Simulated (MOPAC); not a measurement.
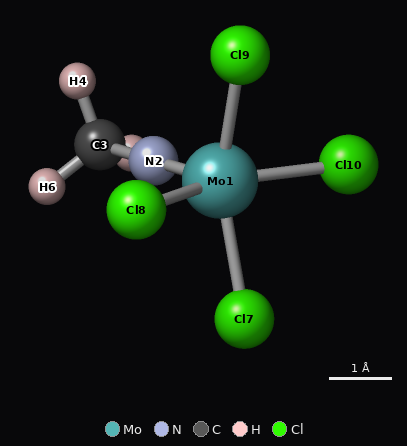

*The input geometry (ball-and-stick view, seen at a tilt; atoms are numbered from 1 in the order of the input). Sticks mark near contacts.*

**Geometry relaxation of CH$_{3}$Cl$_{4}$MoN**

System: CH$_{3}$Cl$_{4}$MoN (Mo(NMe)Cl4), SMILES C[N]=[Mo]([Cl])([Cl])([Cl])[Cl].
Method: AM1, closed shell (MOPAC 23.2.5).

The geometry comes from this level: GFN2-xTB.

Output:
```
MOPAC v23.2.5
AM1 CALCULATION RESULTS

 *  AM1        - The AM1 Hamiltonian to be used
 *  THREADS=1  - MULTI-THREADING NOT USED
 *  CYCLES=    - DO A MAXIMUM OF 200 STEPS
 *  GNORM      - EXIT WHEN GRADIENT NORM DROPS BELOW 0.200
 *  AUX        - OUTPUT AUXILIARY INFORMATION
cycles=200 gnorm=0.2 am1 aux(precision=6) t=10m threads=1
 job CH3Cl4MoN

   ATOM   CHEMICAL          X               Y               Z
  NUMBER   SYMBOL      (ANGSTROMS)     (ANGSTROMS)     (ANGSTROMS)

     1      Mo          0.00786000  *   0.00636000  *  -1.30278000  *
     2       N          0.00018000  *  -0.00119000  *   0.42694000  *
     3       C         -0.00941000  *  -0.00830000  *   1.81966000  *
     4       H         -1.03031000  *   0.13630000  *   2.19016000  *
     5       H          0.36973000  *  -0.96523000  *   2.19493000  *
     6       H          0.62355000  *   0.79807000  *   2.20614000  *
     7      Cl          2.21808000  *   0.01313000  *  -1.87532000  *
     8      Cl          0.00572000  *   2.21481000  *  -1.87856000  *
     9      Cl         -2.19920000  *   0.00403000  *  -1.88695000  *
    10      Cl          0.01381000  *  -2.19798000  *  -1.89421000  *

          CARTESIAN COORDINATES

    NO.       ATOM           X           Y           Z

     1        Mo          0.0079      0.0064     -1.3028
     2         N          0.0002     -0.0012      0.4269
     3         C         -0.0094     -0.0083      1.8197
     4         H         -1.0303      0.1363      2.1902
     5         H          0.3697     -0.9652      2.1949
     6         H          0.6236      0.7981      2.2061
     7        Cl          2.2181      0.0131     -1.8753
     8        Cl          0.0057      2.2148     -1.8786
     9        Cl         -2.1992      0.0040     -1.8870
    10        Cl          0.0138     -2.1980     -1.8942

           Empirical Formula: C H3 N Mo Cl4  =    10 atoms

      MOLECULAR POINT GROUP   :   C1

      RHF CALCULATION, NO. OF DOUBLY OCCUPIED LEVELS = 23

          Geometry optimization using EF

 ALL CONVERGERS ARE NOW FORCED ON
 SHIFT=10, PULAY ON, CAMP-KING ON
 AND ITERATION COUNTER RESET

          DIAGONAL MATRIX USED AS START HESSIAN
```

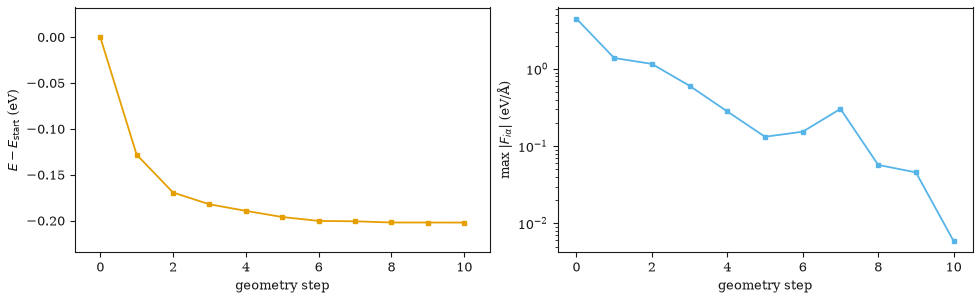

*Progress of the relaxation, step by step (steps are counted from 0).*

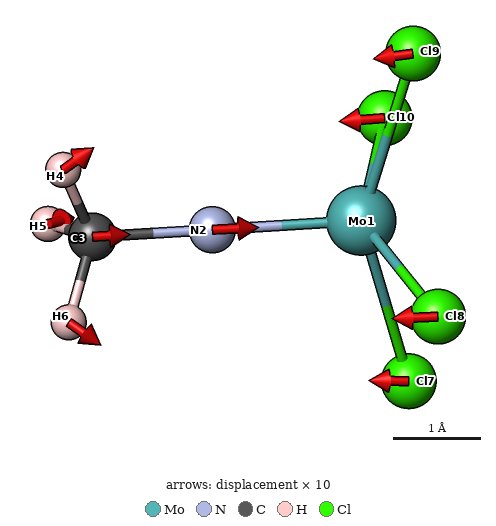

*The starting structure with the displacements as red arrows, magnified 10 times (ball-and-stick view, seen at a tilt). The two geometries are laid on each other by the best rigid fit.*

The energy falls by 0.202 eV in 10 geometry steps. Largest force component: 4.5 eV/Å at the start, 0.0059 eV/Å at the end. The largest moves after the best rigid fit, 0.055 Å, are those of N2 and Cl8. Largest moves by element: N 0.055 Å, Cl 0.055 Å, H 0.047 Å, C 0.045 Å, Mo 0.002 Å. Among the contacts that change: Mo1–N2 1.730 → 1.672 Å, C3–H4 1.096 → 1.128 Å, Mo1–Cl10 2.282 → 2.268 Å, N2–C3 1.393 → 1.403 Å. Among the angles that change: Cl8–Mo1–Cl10 150.4° → 152.9°, Cl7–Mo1–Cl9 150.7° → 152.8°. (Atoms are counted from 1 in the order of the input.)

```
 CYCLE:     1 TIME:   0.648 TIME LEFT:  9.99M  GRAD.:   139.392 HEAT: -76.13628
 CYCLE:     2 TIME:   0.008 TIME LEFT:  9.99M  GRAD.:    66.313 HEAT: -79.08964
 CYCLE:     3 TIME:   0.004 TIME LEFT:  9.99M  GRAD.:    36.619 HEAT: -80.03972
 CYCLE:     4 TIME:   0.012 TIME LEFT:  9.99M  GRAD.:    17.321 HEAT: -80.33501
 CYCLE:     5 TIME:   0.000 TIME LEFT:  9.99M  GRAD.:    12.033 HEAT: -80.49977
 CYCLE:     6 TIME:   0.004 TIME LEFT:  9.99M  GRAD.:     5.990 HEAT: -80.65479
 CYCLE:     7 TIME:   0.004 TIME LEFT:  9.99M  GRAD.:     6.924 HEAT: -80.75256
 CYCLE:     8 TIME:   0.004 TIME LEFT:  9.99M  GRAD.:     9.193 HEAT: -80.76255
 CYCLE:     9 TIME:   0.004 TIME LEFT:  9.99M  GRAD.:     1.906 HEAT: -80.79238
 CYCLE:    10 TIME:   0.004 TIME LEFT:  9.99M  GRAD.:     1.536 HEAT: -80.79325
 CYCLE:    11 TIME:   0.004 TIME LEFT:  9.99M  GRAD.:     0.199 HEAT: -80.79401

     GRADIENT =  0.19867 IS LESS THAN CUTOFF =  0.20000

 -------------------------------------------------------------------------------
 cycles=200 gnorm=0.2 am1 aux(precision=6) t=10m threads=1
 job CH3Cl4MoN

     GEOMETRY OPTIMISED USING EIGENVECTOR FOLLOWING (EF).
     SCF FIELD WAS ACHIEVED

                              AM1 CALCULATION

          FINAL HEAT OF FORMATION =        -80.79401 KCAL/MOL =    -338.04216 KJ/MOL

          COSMO AREA              =        181.39 SQUARE ANGSTROMS
          COSMO VOLUME            =        188.38 CUBIC ANGSTROMS

          GRADIENT NORM           =          0.19867          =       0.06283 PER ATOM
          IONIZATION POTENTIAL    =         11.903282 EV
          HOMO LUMO ENERGIES (EV) =        -11.903 -3.171
          NO. OF FILLED LEVELS    =         23
          MOLECULAR WEIGHT        =        266.7934         POINT GROUP:  C1

          MOLECULAR DIMENSIONS (Angstroms)

            Atom       Atom       Distance
           Cl     7    H     4     5.15741
           Cl     9    H     6     4.80461
           Cl    10   Cl     8     4.34863

          SCF CALCULATIONS        =         15

          WALL-CLOCK TIME         =      0.711 SECONDS
          COMPUTATION TIME        =      0.706 SECONDS

   ATOM   CHEMICAL          X               Y               Z
  NUMBER   SYMBOL      (ANGSTROMS)     (ANGSTROMS)     (ANGSTROMS)

     1      Mo          0.00780632  *   0.00621519  *  -1.31794417  *
     2       N          0.00115175  *  -0.00048123  *   0.35447459  *
     3       C         -0.00909667  *  -0.00786622  *   1.75700168  *
     4       H         -1.06102203  *   0.14097738  *   2.13688958  *
     5       H          0.38144042  *  -0.99391908  *   2.14161740  *
     6       H          0.64312616  *   0.82287657  *   2.15353108  *
     7      Cl          2.21387356  *   0.01269552  *  -1.84525508  *
     8      Cl          0.00522358  *   2.21350328  *  -1.84143352  *
     9      Cl         -2.19532992  *   0.00413742  *  -1.85715621  *
    10      Cl          0.01384104  *  -2.19694000  *  -1.85738961  *

                             CARTESIAN COORDINATES

   1   Mo        0.007806320     0.006215189    -1.317944174
   2    N        0.001151755    -0.000481231     0.354474592
   3    C       -0.009096674    -0.007866216     1.757001684
   4    H       -1.061022027     0.140977380     2.136889581
   5    H        0.381440423    -0.993919079     2.141617405
   6    H        0.643126162     0.822876566     2.153531075
   7   Cl        2.213873561     0.012695515    -1.845255079
   8   Cl        0.005223581     2.213503282    -1.841433521
   9   Cl       -2.195329924     0.004137415    -1.857156209
  10   Cl        0.013841041    -2.196940000    -1.857389605

           Empirical Formula: C H3 N Mo Cl4  =    10 atoms

      MOLECULAR POINT GROUP   :   C1

                  EIGENVALUES
 -37.96185 -37.60534 -37.60290 -37.27530 -36.92686 -27.76502 -18.82268 -18.41341
 -17.50632 -17.50584 -16.82680 -15.11393 -15.11194 -14.99326 -13.80755 -13.71936
 -13.71857 -12.53724 -12.27457 -12.27319 -11.98401 -11.90368 -11.90328  -3.17081
  -1.57809  -1.57689  -0.89583  -0.83135   1.19603   2.72707   2.72817   2.93827
   3.97317  15.35750  15.35828  16.04238

              NET ATOMIC CHARGES AND DIPOLE CONTRIBUTIONS

  ATOM NO.   TYPE          CHARGE      No. of ELECS.   s-Pop       p-Pop       d-Pop
    1         Mo           1.326444        4.6736     0.67961     0.40841     3.58554
    2          N          -0.372426        5.3724     1.56698     3.80545
    3          C          -0.048590        4.0486     1.22291     2.82568
    4          H           0.123535        0.8765     0.87646
    5          H           0.123552        0.8764     0.87645
    6          H           0.123584        0.8764     0.87642
    7         Cl          -0.318972        7.3190     1.97515     5.34382
    8         Cl          -0.319246        7.3192     1.97516     5.34408
    9         Cl          -0.318826        7.3188     1.97515     5.34368
   10         Cl          -0.319055        7.3191     1.97515     5.34390
 DIPOLE           X         Y         Z       TOTAL
 POINT-CHG.    -0.031    -0.029     5.717     5.718
 HYBRID         0.002     0.002    -0.475     0.475
 SUM           -0.029    -0.027     5.242     5.242

          ATOMIC ORBITAL ELECTRON POPULATIONS

     Atom    s        px        py        pz      x^2-y^2     xz        z^2       yz        xy
    1 Mo   0.67961   0.14653   0.14656   0.11532   0.82037   0.87146   0.59030   0.87161   0.43180
    2  N   1.56698   1.31995   1.31944   1.16606
    3  C   1.22291   1.04856   1.04856   0.72855
    4  H   0.87646
    5  H   0.87645
    6  H   0.87642
    7 Cl   1.97515   1.54813   1.87858   1.91712
    8 Cl   1.97516   1.87869   1.54785   1.91754
    9 Cl   1.97515   1.54890   1.87871   1.91607
   10 Cl   1.97515   1.87861   1.54913   1.91616

 *                    *
 * JOB ENDED NORMALLY *
 *                    *

 TOTAL JOB TIME:             0.71 SECONDS

 == MOPAC DONE ==
```

Trajectory as extended XYZ (Å, eV, eV/Å), 11 frames, from step=0 to step=10:
```
10
Properties=species:S:1:pos:R:3:forces:R:3 step=0 energy=-3.30158
Mo    0.0079    0.0064   -1.3028   -0.0171  -0.0175   3.2054
N     0.0002   -0.0012    0.4269    0.0263   0.0225  -4.4978
C    -0.0094   -0.0083    1.8197    0.0032   0.0034  -0.7106
H    -1.0303    0.1363    2.1902   -1.1517   0.1631   0.3990
H     0.3697   -0.9652    2.1949    0.4282  -1.0800   0.4027
H     0.6236    0.7981    2.2061    0.7157   0.9104   0.4148
Cl    2.2181    0.0131   -1.8753   -0.4639  -0.0036   0.1975
Cl    0.0057    2.2148   -1.8786   -0.0022  -0.4502   0.1952
Cl   -2.1992    0.0040   -1.8869    0.4623   0.0014   0.1962
Cl    0.0138   -2.1980   -1.8942   -0.0007   0.4505   0.1977
10
Properties=species:S:1:pos:R:3:forces:R:3 step=1 energy=-3.42965
Mo    0.0078    0.0063   -1.2809    0.0049   0.0041  -1.3481
N     0.0004   -0.0010    0.3861   -0.0037  -0.0046   1.3578
C    -0.0094   -0.0083    1.8115    0.0293  -0.0019  -1.3891
H    -1.0379    0.1376    2.1930   -0.7206   0.1014   0.1130
H     0.3726   -0.9736    2.1978    0.2597  -0.6421   0.1037
H     0.6283    0.8051    2.2091    0.4378   0.5479   0.1135
Cl    2.2150    0.0131   -1.8771   -0.4766  -0.0039   0.2644
Cl    0.0057    2.2113   -1.8803   -0.0025  -0.4562   0.2605
Cl   -2.1961    0.0041   -1.8887    0.4729   0.0011   0.2621
Cl    0.0138   -2.1945   -1.8960   -0.0011   0.4542   0.2623
10
Properties=species:S:1:pos:R:3:forces:R:3 step=2 energy=-3.47085
Mo    0.0077    0.0062   -1.2901    0.0019   0.0015  -0.0678
N     0.0004   -0.0009    0.3898    0.0095   0.0045  -0.8810
C    -0.0090   -0.0082    1.7782    0.0502  -0.0251   1.1654
H    -1.0512    0.1400    2.1978    0.0152  -0.0074  -0.2405
H     0.3774   -0.9895    2.2025   -0.0295   0.1190  -0.2741
H     0.6364    0.8186    2.2140   -0.0403  -0.0872  -0.2685
Cl    2.2076    0.0130   -1.8696   -0.1621  -0.0025   0.1517
Cl    0.0057    2.2017   -1.8730   -0.0024  -0.0970   0.1341
Cl   -2.1887    0.0041   -1.8813    0.1576   0.0009   0.1480
Cl    0.0138   -2.1849   -1.8885    0.0000   0.0933   0.1329
10
Properties=species:S:1:pos:R:3:forces:R:3 step=3 energy=-3.48366
Mo    0.0077    0.0063   -1.3014   -0.0022  -0.0031   0.6060
N     0.0005   -0.0009    0.3816    0.0058  -0.0003  -0.1196
C    -0.0085   -0.0086    1.7932    0.0044   0.0040  -0.2108
H    -1.0538    0.1404    2.1935   -0.0230  -0.0026  -0.1652
H     0.3780   -0.9907    2.1974    0.0075   0.0258  -0.1748
H     0.6376    0.8200    2.2091    0.0124  -0.0213  -0.1737
Cl    2.2041    0.0130   -1.8649    0.0487  -0.0017   0.0706
Cl    0.0056    2.1980   -1.8689   -0.0023   0.1190   0.0518
Cl   -2.1854    0.0041   -1.8769   -0.0519   0.0006   0.0664
Cl    0.0138   -2.1812   -1.8842    0.0006  -0.1204   0.0493
10
Properties=species:S:1:pos:R:3:forces:R:3 step=4 energy=-3.49080
Mo    0.0077    0.0063   -1.2945   -0.0014  -0.0016  -0.2327
N     0.0006   -0.0008    0.3797    0.0026  -0.0015   0.2819
C    -0.0081   -0.0086    1.7883   -0.0512   0.0222  -0.2180
H    -1.0536    0.1403    2.1808   -0.0911   0.0084  -0.0804
H     0.3778   -0.9886    2.1838    0.0565  -0.1089  -0.0621
H     0.6373    0.8183    2.1956    0.0867   0.0822  -0.0645
Cl    2.2039    0.0130   -1.8643    0.0045  -0.0018   0.0951
Cl    0.0055    2.2004   -1.8695   -0.0021   0.0159   0.0947
Cl   -2.1853    0.0041   -1.8766   -0.0045   0.0003   0.0925
Cl    0.0138   -2.1836   -1.8849    0.0000  -0.0152   0.0935
10
Properties=species:S:1:pos:R:3:forces:R:3 step=5 energy=-3.49752
Mo    0.0077    0.0062   -1.2994    0.0026   0.0048  -0.1325
N     0.0008   -0.0009    0.3747    0.0014   0.0041  -0.0590
C    -0.0091   -0.0076    1.7769    0.0329  -0.0461   0.0657
H    -1.0570    0.1406    2.1632   -0.0666   0.0080  -0.0236
H     0.3796   -0.9933    2.1677    0.0046   0.0196  -0.0461
H     0.6401    0.8219    2.1794    0.0299   0.0163  -0.0325
Cl    2.2038    0.0129   -1.8578    0.0790  -0.0009   0.0508
Cl    0.0055    2.2027   -1.8631   -0.0017   0.0345   0.0663
Cl   -2.1851    0.0041   -1.8695   -0.0819   0.0002   0.0467
Cl    0.0139   -2.1860   -1.8789   -0.0002  -0.0405   0.0642
10
Properties=species:S:1:pos:R:3:forces:R:3 step=6 energy=-3.50176
Mo    0.0077    0.0066   -1.3098   -0.0032  -0.0130  -0.0642
N     0.0010   -0.0003    0.3629   -0.0021  -0.0059  -0.0710
C    -0.0084   -0.0100    1.7636   -0.0493   0.1540   0.1101
H    -1.0615    0.1415    2.1463    0.0616  -0.0185  -0.0275
H     0.3808   -0.9940    2.1475    0.0282  -0.0569   0.0277
H     0.6428    0.8248    2.1614   -0.0371  -0.0726  -0.0249
Cl    2.2071    0.0128   -1.8483    0.1095  -0.0008  -0.0002
Cl    0.0053    2.2088   -1.8521   -0.0011   0.0281   0.0254
Cl   -2.1887    0.0042   -1.8606   -0.1060  -0.0007  -0.0019
Cl    0.0138   -2.1924   -1.8668   -0.0005  -0.0137   0.0267
10
Properties=species:S:1:pos:R:3:forces:R:3 step=7 energy=-3.50219
Mo    0.0078    0.0056   -1.3187    0.0008   0.0239  -0.0280
N     0.0012   -0.0010    0.3530   -0.0025   0.0155   0.0355
C    -0.0093   -0.0039    1.7554    0.0112  -0.3045  -0.0064
H    -1.0622    0.1407    2.1323    0.0008   0.0156   0.0225
H     0.3823   -0.9980    2.1390   -0.0664   0.1875  -0.0439
H     0.6434    0.8226    2.1473    0.0578   0.0863   0.0614
Cl    2.2126    0.0126   -1.8430    0.0493   0.0009  -0.0174
Cl    0.0052    2.2147   -1.8400   -0.0004  -0.0267  -0.0005
Cl   -2.1940    0.0040   -1.8548   -0.0499   0.0006  -0.0203
Cl    0.0139   -2.1980   -1.8580   -0.0006   0.0009  -0.0029
10
Properties=species:S:1:pos:R:3:forces:R:3 step=8 energy=-3.50349
Mo    0.0078    0.0063   -1.3175    0.0027   0.0028  -0.0044
N     0.0012   -0.0004    0.3549    0.0003  -0.0021  -0.0037
C    -0.0097   -0.0081    1.7575    0.0572   0.0161  -0.0071
H    -1.0609    0.1409    2.1357   -0.0294   0.0036   0.0189
H     0.3816   -0.9945    2.1413   -0.0047   0.0104   0.0026
H     0.6435    0.8237    2.1536   -0.0218  -0.0288  -0.0068
Cl    2.2133    0.0127   -1.8455    0.0131   0.0002   0.0002
Cl    0.0053    2.2134   -1.8420   -0.0005  -0.0030   0.0023
Cl   -2.1946    0.0041   -1.8569   -0.0165   0.0002  -0.0037
Cl    0.0139   -2.1969   -1.8579   -0.0005   0.0004   0.0017
10
Properties=species:S:1:pos:R:3:forces:R:3 step=9 energy=-3.50353
Mo    0.0078    0.0064   -1.3177   -0.0034  -0.0079   0.0075
N     0.0011   -0.0005    0.3549   -0.0007   0.0010  -0.0139
C    -0.0086   -0.0079    1.7572   -0.0457   0.0042   0.0121
H    -1.0613    0.1411    2.1381    0.0295  -0.0036  -0.0141
H     0.3813   -0.9936    2.1418    0.0069  -0.0137   0.0046
H     0.6429    0.8226    2.1536    0.0117   0.0128   0.0056
Cl    2.2136    0.0127   -1.8453    0.0081  -0.0004   0.0006
Cl    0.0052    2.2130   -1.8417   -0.0006   0.0091  -0.0015
Cl   -2.1951    0.0041   -1.8575   -0.0053  -0.0003  -0.0008
Cl    0.0138   -2.1967   -1.8577   -0.0005  -0.0012   0.0000
10
Properties=species:S:1:pos:R:3:forces:R:3 step=10 energy=-3.50356
Mo    0.0078    0.0062   -1.3179   -0.0004   0.0059  -0.0001
N     0.0012   -0.0005    0.3545   -0.0004  -0.0003   0.0015
C    -0.0091   -0.0079    1.7570   -0.0004   0.0008   0.0013
H    -1.0610    0.1410    2.1369    0.0020   0.0003  -0.0008
H     0.3814   -0.9939    2.1416    0.0005  -0.0003   0.0001
H     0.6431    0.8229    2.1535   -0.0002  -0.0008  -0.0004
Cl    2.2139    0.0127   -1.8453    0.0020  -0.0001   0.0010
Cl    0.0052    2.2135   -1.8414   -0.0005  -0.0032   0.0000
Cl   -2.1953    0.0041   -1.8572   -0.0021   0.0000  -0.0013
Cl    0.0138   -2.1969   -1.8574   -0.0005  -0.0023  -0.0011
```

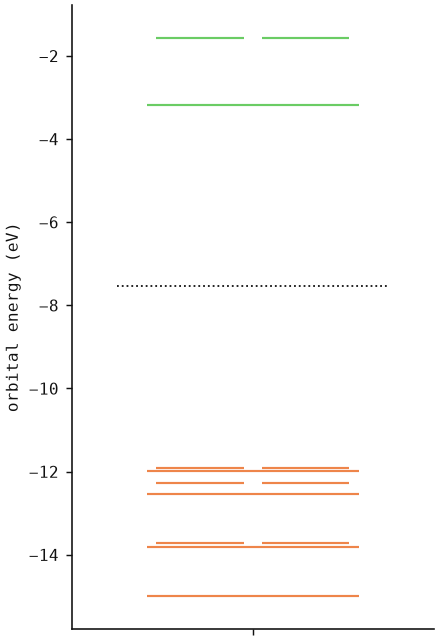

*Orbital energies near the frontier; the dotted line parts filled from empty levels, and levels within 0.02 eV of each other stand side by side.*

Highest filled −11.90 eV, lowest empty −3.17 eV, 8.73 eV apart.

The run was set up as follows.

The input (input.mop):
```
cycles=200 gnorm=0.2 am1 aux(precision=6) t=10m threads=1
job CH3Cl4MoN

Mo 0.007860 1 0.006360 1 -1.302780 1
N 0.000180 1 -0.001190 1 0.426940 1
C -0.009410 1 -0.008300 1 1.819660 1
H -1.030310 1 0.136300 1 2.190160 1
H 0.369730 1 -0.965230 1 2.194930 1
H 0.623550 1 0.798070 1 2.206140 1
Cl 2.218080 1 0.013130 1 -1.875320 1
Cl 0.005720 1 2.214810 1 -1.878560 1
Cl -2.199200 1 0.004030 1 -1.886950 1
Cl 0.013810 1 -2.197980 1 -1.894210 1
```

Launched with:
```bash
mopac input.mop
```

Results in brief:

- outcome: converged
- heat of formation: −80.79 kcal/mol
- basis functions: 36
- largest force: 0.006 eV/Å
- HOMO: −11.90 eV
- LUMO: −3.17 eV
- dipole moment: 5.24 D
- hardware: 1 thread of Arm Neoverse N1, 90 GiB of memory available, shared host
- wall time: 0.75 s
- peak memory: 0.12 GiB

Notes:

MOPAC's energies along a path are heats of formation.
